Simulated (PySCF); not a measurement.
**C4H7FO2Si (SMILES CO[C@H]1C=C(F)[SiH2]O1): density, localisation and related maps**

```xyz
15

C     2.4295   -0.3001    0.2191
O     1.1337   -0.7300    0.5860
C     0.1620   -0.4858   -0.3747
C    -1.1319   -1.0855    0.0943
C    -2.0867   -0.1901    0.3038
F    -3.3136   -0.5234    0.7391
Si   -1.4350    1.5380   -0.1101
O    -0.0084    0.8951   -0.5925
H     2.4484    0.7786    0.0438
H     2.7682   -0.8177   -0.6859
H     3.0767   -0.5533    1.0554
H     0.4739   -0.9161   -1.3468
H    -1.1828   -2.1471    0.2603
H    -1.2849    2.3914    1.0616
H    -2.0534    2.1540   -1.2753
```

Geometry: GFN2-xTB.

All numbers below come from PySCF, wB97X-D/def2-SVPD, SCF density, gas phase.

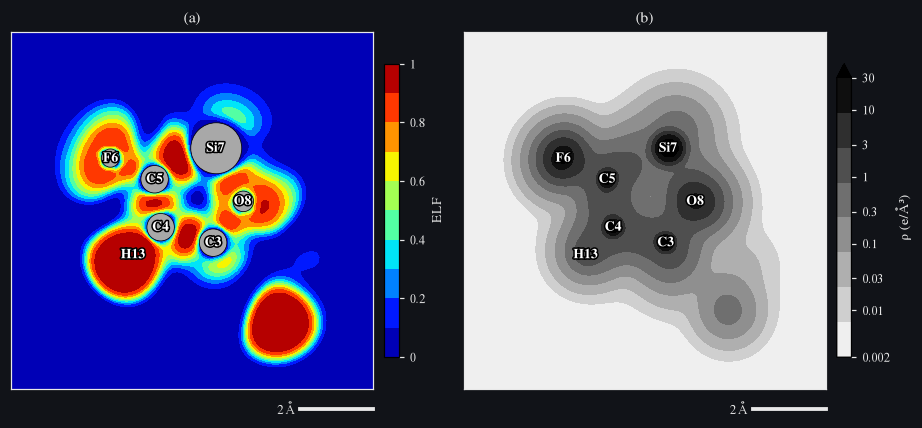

Figure 1. (a) electron localisation function; (b) total electron density on the plane of atoms C3, C4 and C5. Grey discs cover the atomic cores in the ELF map.

### Describe what can be read from this map.

- Atoms in the plane: C, F, Si, O and H.
- C–C (1.33 Å): ρ is about 2.3 e/Å³ halfway; the ELF peaks at about 0.90 between the atoms (a short, multiple covalent bond).
- C–F (1.34 Å): ρ at the midpoint is about 2.3 e/Å³; the ELF peaks at about 0.85 between the atoms (a polar covalent bond).
- C–O (1.41 Å): ρ at the midpoint is about 2.1 e/Å³, with its minimum of 1.8 e/Å³ about 0.5 Å from C; the ELF peaks at about 0.90 between the atoms, as expected for a shared but strongly polarised pair.
- Si–O (1.64 Å): the density is about 1.2 e/Å³ at the midpoint; the ELF peaks at about 0.90 between the atoms, as expected for a shared but strongly polarised pair.
- C–Si (1.89 Å): the density is about 0.93 e/Å³ at the midpoint; the ELF peaks at about 0.95 between the atoms, as expected for localised, covalent bonding.
- The ELF also peaks beside O8 and F6, away from the bonds: lone-pair regions.

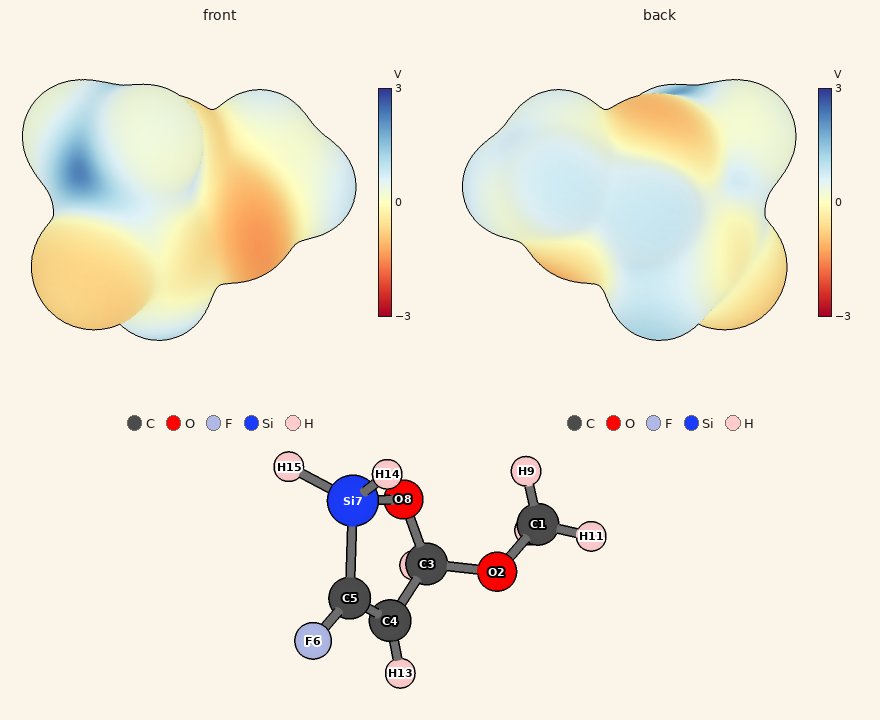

Figure 2. The molecular electrostatic potential painted on the density surface at 0.002 e/bohr³, seen from the front and from behind; red is negative and blue positive. The bare structure is drawn below in the same view.

### Which sites attract a positive test charge, and which a negative one?

A positive charge is drawn to the negative regions and a negative charge to the positive ones. The most negative region (about −1.4 V, or −32 kcal/mol for a unit charge) lies over O2, the most positive (about +2.0 V, or +46 kcal/mol for a unit charge) over Si7. O2 is a likely acceptor of a hydrogen bond.

Time and hardware: the TDDFT wB97X-D/def2-SVPD run behind this (15 atoms in its input) needed 1.8 min on one thread of Arm Neoverse N1, with a peak memory of 0.96 GiB. The host was shared with other jobs, which can slow a run.
